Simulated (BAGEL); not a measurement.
# RASCI/6-31G(d) (DKH2, density fitting with tzvpp-jkfit, Cartesian functions, max holes 1, max particles 1, ras first 17, ras sizes (3, 4, 3)) run of SiH2SF (SMILES F[SiH]S)

What is the energy difference between two shapes of SiH2SF at RASCI/6-31G* (DKH2, density fitting with tzvpp-jkfit, Cartesian functions, max holes 1, max particles 1, ras first 17, ras sizes (3, 4, 3))? 

The results are computed with BAGEL 1.2.2.

3 further runs of the same task are left out: 3 set aside as unsound or not needed.

## Step 1: The system as given

The species is SiH2SF (5 atoms), meant as a doublet with charge 0. As SMILES, `F[SiH]S`. The shape is that of a PBE0-D4/def2-TZVP optimisation. This is one conformer, not always the lowest.

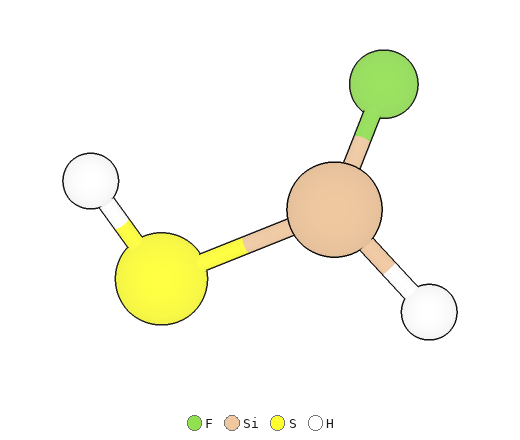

Viewed from a chosen angle; fluorine green, silicon light orange, sulfur yellow, hydrogen white.

## Step 2: A single-point energy at RASCI/6-31G(d) (DKH2, density fitting with tzvpp-jkfit, Cartesian functions, max holes 1, max particles 1, ras first 17, ras sizes (3, 4, 3))

job.json

```json
{ "bagel" : [

{
  "title" : "molecule",
  "basis" : "6-31gs.json",
  "df_basis" : "tzvpp-jkfit",
  "angstrom" : "false",
  "cartesian" : "true",
  "dkh" : "true",
  "finite_nucleus" : "true",
  "geometry" : [
    { "atom" : "F", "xyz" : [ -2.34760676, -0.99626361,  2.14332737 ] },
    { "atom" : "Si", "xyz" : [ -1.18939362, -0.31747399, -0.57315393 ] },
    { "atom" : "S", "xyz" : [  2.64693938,  0.82864491, -0.36244947 ] },
    { "atom" : "H", "xyz" : [ -1.17503170, -2.67679706, -2.10798949 ] },
    { "atom" : "H", "xyz" : [  2.15939004,  3.02261694,  0.82203086 ] }
  ]
},
{
  "title" : "hf",
  "charge" : 1
},
{
  "title" : "ras",
  "nstate" : 3,
  "active" : [[17, 18, 19], [20, 21, 22, 23], [24, 25, 26]],
  "max_holes" : 1,
  "max_particles" : 1,
  "nspin" : 1,
  "thresh" : 1.0e-7
}

]}
```

The basis set 6-31G* is read from a file made from the Basis Set Exchange's data (not shown).

The run is started by

```sh
$ BAGEL_NUM_THREADS=1 BAGEL job.json > job.out
```

Log:

```text
* using 1 threads per process

  ===============================================================
  ===============================================================

  Cartesian basis functions are used
  *** Geometry ***

  { "atom" : "F", "xyz" : [     -2.347607,     -0.996264,      2.143327 ] },
  { "atom" : "Si", "xyz" : [     -1.189394,     -0.317474,     -0.573154 ] },
  { "atom" : "S", "xyz" : [      2.646939,      0.828645,     -0.362449 ] },
  { "atom" : "H", "xyz" : [     -1.175032,     -2.676797,     -2.107989 ] },
  { "atom" : "H", "xyz" : [      2.159390,      3.022617,      0.822031 ] },

  Number of auxiliary basis functions:      443

  Since a DF basis is specified, we compute 2- and 3-index integrals:
    o Being stored without compression. Storage requirement is 0.012 GB

  Number of basis functions:       57
  Number of electrons      :       41

    * METHOD: MOLECULE                             0.15

  *** RHF ***

  === Nuclear Repulsion ===
   142.4844049187

      * DIIS with orbital gradients will be used.

  === RHF iteration (6-31gs.json) ===
      0       -765.74493756          0.15081203           0.03
      1       -768.77946474          0.14328296           0.03
      2       -783.52464832          0.06742898           0.03
      3       -784.62885791          0.02638926           0.03
      4       -784.81222238          0.01074016           0.03
      5       -784.84170497          0.00285240           0.03
      6       -784.84534807          0.00067941           0.03
      7       -784.84567571          0.00025119           0.03
      8       -784.84574365          0.00011314           0.03
      9       -784.84576454          0.00003708           0.03
     10       -784.84576668          0.00001336           0.03
     11       -784.84576692          0.00000724           0.03
     12       -784.84576701          0.00000343           0.03
     13       -784.84576703          0.00000144           0.03
     14       -784.84576703          0.00000061           0.03
     15       -784.84576703          0.00000027           0.03
     16       -784.84576703          0.00000012           0.03
     17       -784.84576703          0.00000006           0.03
     18       -784.84576704          0.00000003           0.03
     19       -784.84576703          0.00000002           0.03
     20       -784.84576703          0.00000001           0.03
    * SCF iteration converged.

    * Permanent dipole moment:
           (    0.789604,    -0.695092,     1.054669) a.u.

    * METHOD: HF                                   0.72

  ---------------------------
        RASCI calculation
  ---------------------------

 o Restricted Active Spaces:
   - RAS1 -> 3
   - RAS2 -> 4
   - RAS3 -> 3

 o Constructing all possible strings with up to 1 holes and 1 particles
   - alpha strings: 84
   - beta strings: 61

 o Constructing alpha and beta displacement lists
   - alpha lists: 1680
   - beta lists: 1078
 o Constructing pairs of allowed string spaces
   - size of restricted space: 930

     guess   0:   closed 1111......           open ....1.....
     guess   1:   closed 1111......           open .....1....
     guess   2:   closed 1111......           open ......1...

  === RAS-CI iteration ===

                 * taskaa                                      0.00
                 * taskbb                                      0.00
                 * taskab                                      0.00
                 * taskaa                                      0.00
                 * taskbb                                      0.00
                 * taskab                                      0.00
                 * taskaa                                      0.00
                 * taskbb                                      0.00
                 * taskab                                      0.00
      0  0      -785.13296444     3.79e-03      0.01
      0  1      -784.92882612     3.45e-03      0.00
      0  2      -784.91530690     3.29e-03      0.00
                 * taskaa                                      0.00
                 * taskbb                                      0.00
                 * taskab                                      0.00
                 * taskaa                                      0.00
                 * taskbb                                      0.00
                 * taskab                                      0.00
                 * taskaa                                      0.00
                 * taskbb                                      0.00
                 * taskab                                      0.00

      1  0      -785.15251460     1.04e-03      0.01
      1  1      -784.94382652     1.12e-03      0.00
      1  2      -784.92975976     1.36e-03      0.00
                 * taskaa                                      0.00
                 * taskbb                                      0.00
                 * taskab                                      0.00
                 * taskaa                                      0.00
                 * taskbb                                      0.00
                 * taskab                                      0.00
                 * taskaa                                      0.00
                 * taskbb                                      0.00
                 * taskab                                      0.00

      2  0      -785.15370367     3.23e-04      0.01
      2  1      -784.94588007     5.17e-04      0.00
      2  2      -784.93382935     8.00e-04      0.00
                 * taskaa                                      0.00
                 * taskbb                                      0.00
                 * taskab                                      0.00
                 * taskaa                                      0.00
                 * taskbb                                      0.00
                 * taskab                                      0.00
                 * taskaa                                      0.00
                 * taskbb                                      0.00
                 * taskab                                      0.00

      3  0      -785.15382557     1.13e-04      0.01
      3  1      -784.94657674     4.51e-04      0.00
      3  2      -784.93541423     6.08e-04      0.00
                 * taskaa                                      0.00
                 * taskbb                                      0.00
                 * taskab                                      0.00
                 * taskaa                                      0.00
                 * taskbb                                      0.00
                 * taskab                                      0.00
                 * taskaa                                      0.00
                 * taskbb                                      0.00
                 * taskab                                      0.00

      4  0      -785.15383895     3.60e-05      0.01
      4  1      -784.95156242     2.93e-03      0.00
      4  2      -784.94329139     2.49e-03      0.00
                 * taskaa                                      0.00
                 * taskbb                                      0.00
                 * taskab                                      0.00
                 * taskaa                                      0.00
                 * taskbb                                      0.00
                 * taskab                                      0.00
                 * taskaa                                      0.00
                 * taskbb                                      0.00
                 * taskab                                      0.00

      5  0      -785.15384023     1.06e-05      0.01
      5  1      -784.97385293     1.65e-03      0.00
      5  2      -784.94638945     3.04e-04      0.00
                 * taskaa                                      0.00
                 * taskbb                                      0.00
                 * taskab                                      0.00
                 * taskaa                                      0.00
                 * taskbb                                      0.00
                 * taskab                                      0.00
                 * taskaa                                      0.00
                 * taskbb                                      0.00
                 * taskab                                      0.00

      6  0      -785.15384032     2.60e-06      0.01
      6  1      -784.97770078     6.15e-04      0.00
      6  2      -784.94652522     1.31e-04      0.00
                 * taskaa                                      0.00
                 * taskbb                                      0.00
                 * taskab                                      0.00
                 * taskaa                                      0.00
                 * taskbb                                      0.00
                 * taskab                                      0.00
                 * taskaa                                      0.00
                 * taskbb                                      0.00
                 * taskab                                      0.00

      7  0      -785.15384033     6.04e-07      0.01
      7  1      -784.97823763     2.02e-04      0.00
      7  2      -784.94656063     6.73e-05      0.00
                 * taskaa                                      0.00
                 * taskbb                                      0.00
                 * taskab                                      0.00
                 * taskaa                                      0.00
                 * taskbb                                      0.00
                 * taskab                                      0.00
                 * taskaa                                      0.00
                 * taskbb                                      0.00
                 * taskab                                      0.00

      8  0      -785.15384033     1.43e-07      0.01
      8  1      -784.97829479     6.70e-05      0.00
      8  2      -784.94657043     3.56e-05      0.00
                 * taskaa                                      0.00
                 * taskbb                                      0.00
                 * taskab                                      0.00
                 * taskaa                                      0.00
                 * taskbb                                      0.00
                 * taskab                                      0.00
                 * taskaa                                      0.00
                 * taskbb                                      0.00
                 * taskab                                      0.00

      9  0 *    -785.15384033     3.19e-08      0.01
      9  1      -784.97830082     2.29e-05      0.00
      9  2      -784.94657319     1.97e-05      0.00
                 * taskaa                                      0.00
                 * taskbb                                      0.00
                 * taskab                                      0.00
                 * taskaa                                      0.00
                 * taskbb                                      0.00
                 * taskab                                      0.00

     10  0 *    -785.15384033     2.87e-08      0.01
     10  1      -784.97830149     8.10e-06      0.00
     10  2      -784.94657410     1.21e-05      0.00
                 * taskaa                                      0.00
                 * taskbb                                      0.00
                 * taskab                                      0.00
                 * taskaa                                      0.00
                 * taskbb                                      0.00
                 * taskab                                      0.00

     11  0 *    -785.15384033     2.83e-08      0.01
     11  1      -784.97830156     2.63e-06      0.00
     11  2      -784.94657434     5.14e-06      0.00
                 * taskaa                                      0.00
                 * taskbb                                      0.00
                 * taskab                                      0.00
                 * taskaa                                      0.00
                 * taskbb                                      0.00
                 * taskab                                      0.00

     12  0 *    -785.15384033     2.84e-08      0.01
     12  1      -784.97830157     7.45e-07      0.00
     12  2      -784.94657437     1.73e-06      0.00
                 * taskaa                                      0.00
                 * taskbb                                      0.00
                 * taskab                                      0.00
                 * taskaa                                      0.00
                 * taskbb                                      0.00
                 * taskab                                      0.00

     13  0 *    -785.15384033     2.83e-08      0.01
     13  1      -784.97830157     2.15e-07      0.00
     13  2      -784.94657438     5.65e-07      0.00
                 * taskaa                                      0.00
                 * taskbb                                      0.00
                 * taskab                                      0.00
                 * taskaa                                      0.00
                 * taskbb                                      0.00
                 * taskab                                      0.00

     14  0 *    -785.15384033     2.83e-08      0.01
     14  1 *    -784.97830157     5.82e-08      0.00
     14  2      -784.94657438     1.78e-07      0.00
                 * taskaa                                      0.00
                 * taskbb                                      0.00
                 * taskab                                      0.00

     15  0 *    -785.15384033     2.83e-08      0.00
     15  1 *    -784.97830157     4.17e-08      0.00
     15  2 *    -784.94657438     5.21e-08      0.00

     * ci vector   0, <S^2> = 0.7500, E =     -785.15384033
       222-2a..-...    -0.9796329835
       222-a2..-...    -0.0825672048
       a22-22..-...    -0.0644679006
       22a-22..-...     0.0629175436
       2a2-22..-...     0.0589893698

     * ci vector   1, <S^2> = 0.7500, E =     -784.97830157
       222-a2..-...    -0.9035889013
       222-ab..-a..     0.2035864871
       222-aa..-b..     0.1752014796
       222-2...-a..    -0.1392526374
       22b-a2.a-...     0.1035239706
       22a-a2.b-...    -0.1026894803
       222-2a..-...     0.0702522869
       222-.2a.-...     0.0681996816
       222-a.2.-...     0.0637828241
       22a-a2..-b..    -0.0539774426
       22b-a2..-a..     0.0530559997
       222-a..2-...     0.0505291787
       222-aa.b-...     0.0503999646

     * ci vector   2, <S^2> = 0.7500, E =     -784.94657438
       222-2.a.-...     0.9692800319
       222-2...-a..     0.0781930518
       222-a2..-...    -0.0696761442
       222-2..a-...    -0.0558364566
       222-ab..-a..    -0.0544568002
       222-ba..-a..    -0.0539348264

    * METHOD: RAS                                  0.22

  ===============================================================
```

It took 1.2 s on 1 thread of Arm Neoverse V1, shared host.

The roots found:

| excited state | energy (eV) |
| --- | --- |
| 1 | 4.777 |
| 2 | 5.640 |

(Continued in part 2 of 2.)
